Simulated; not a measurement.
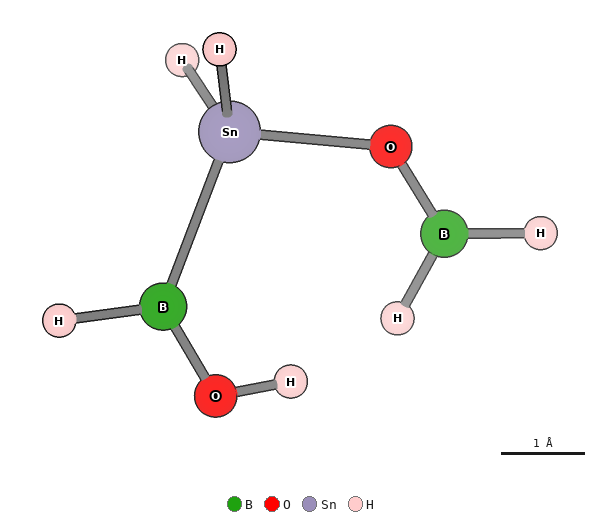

Fig. 1: The structure as given in the input (ball-and-stick view, seen at a tilt). Sticks mark near contacts.

**Run report: SnB2H6O2, single-point calculation**

- system: SnB2H6O2, multiplicity 3, SMILES B[O][SnH2][BH]O
- method: UKS CCSD(T)/x2c-TZVPPall

The geometry comes from this level: PBE0-D4/def2-TZVP.

## The input
```yaml
crystal:
  periodic: [false, false, false]
  atoms:
    - {symbol: B, position_ang: [0.673254, 1.595926, 0.965639]}
    - {symbol: O, position_ang: [-0.563817, 1.145502, 1.058517]}
    - {symbol: Sn, position_ang: [-1.399228, -0.253671, -0.056599]}
    - {symbol: B, position_ang: [0.304886, -1.556011, -0.828024]}
    - {symbol: O, position_ang: [1.550629, -1.261418, -0.791526]}
    - {symbol: H, position_ang: [1.470885, 1.234238, 0.081323]}
    - {symbol: H, position_ang: [1.064998, 2.452090, 1.666689]}
    - {symbol: H, position_ang: [-2.457664, -1.001841, 1.017772]}
    - {symbol: H, position_ang: [-2.330522, 0.575634, -1.252167]}
    - {symbol: H, position_ang: [0.021260, -2.687390, -1.448935]}
    - {symbol: H, position_ang: [1.711353, -0.378803, -0.382481]}
basis:
  gaussian: {orbitals: x2c-TZVPPall}
magnetization: {spin_polarized: true, initial_magnetization: 2}
hamiltonian: {xc: {name: CCSD(T)}}
scf: {lower_state_search: off}
```

Launch command:
```bash
dft run in.yaml --threads 4 --pin off --events-out ev --progress --plain --max-ram 10444MiB
```

## What the program printed
```
Error: YAML parse error: error: line 18 column 19: hamiltonian.xc: no functional is named "CCSD(T)"; the names, which are not case-sensitive, are SVWN5, SPW92, PBE, PBE0, PBEsol, revPBE, revPBE0, RPBE, rPW86-PBE, HSE06, wPBEh, LC-wPBE, HISS, HF, BLYP, B3LYP, B3LYP5, BHLYP, CAM-B3LYP, r2SCAN, r2SCANh, r2SCAN0, r2SCAN50, B97, wB97, wB97X, wB97X-V, B97M-V, wB97M-V, B2PLYP, B2GP-PLYP, PBE0-DH, PBE-QIDH
  --> <input>:18:19
   |
16 |   gaussian: {orbitals: x2c-TZVPPall}
17 | magnetization: {spin_polarized: true, initial_magnetization: 2}
18 | hamiltonian: {xc: {name: CCSD(T)}}
   |                   ^ hamiltonian.xc: no functional is named "CCSD(T)"; the names, which are not case-sensitive, are SVWN5, SPW92, PBE, PBE0, PBEsol, revPBE, revPBE0, RPBE, rPW86-PBE, HSE06, wPBEh, LC-wPBE, HISS, HF, BLYP, B3LYP, B3LYP5, BHLYP, CAM-B3LYP, r2SCAN, r2SCANh, r2SCAN0, r2SCAN50, B97, wB97, wB97X, wB97X-V, B97M-V, wB97M-V, B2PLYP, B2GP-PLYP, PBE0-DH, PBE-QIDH
19 | scf: {lower_state_search: off}
   |
```

## Outcome

- outcome: refused by the program
- hardware: 4 threads of Arm Neoverse V2, 23 GiB of memory available, shared host

## What went wrong

A setting was made wrong on purpose: method. The program refused the input: “YAML parse error: error: line 18 column 19: hamiltonian.xc: no functional is named "CCSD(T)" …”

Cost: the run behind this (11 atoms in its input) lasted 0.05 s of wall time on 4 threads of Arm Neoverse V2. The machine was shared, so the time is rough. The program was a development build.
